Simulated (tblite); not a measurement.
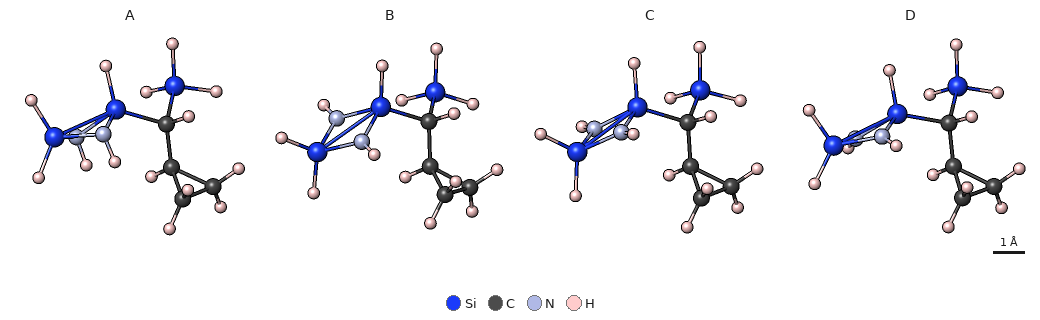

4 geometries from one relaxation of C4H14N2Si3, in shuffled order. A ball-and-stick model, seen at a tilt.

The calculation used GFN2-xTB geometry optimisation, gas phase in tblite. 

Order the frames from highest to lowest energy.

A, D, C, B. They are steps 0, 20, 65, 205, at +44.0 kcal/mol, +7.80 kcal/mol, +0.82 kcal/mol relative to the last. The energy falls by 44.0 kcal/mol in 205 geometry steps. The largest move after the best rigid fit is that of an H atom, 2.21 Å. Largest moves by element: H 2.21 Å, N 0.62 Å, Si 0.61 Å, C 0.28 Å. Some distances before and after: Si–Si 2.416 → 2.600 Å, C–Si 1.859 → 1.896 Å, N–Si 1.708 → 1.742 Å, H–Si 1.494 → 1.468 Å. Bond angles that change, for instance: Si–N–H 107.0° → 131.1°, Si–N–H 107.6° → 131.6°, Si–N–H 107.9° → 131.0°. Among other motions, torsion angles change about C–Si by about 30°.
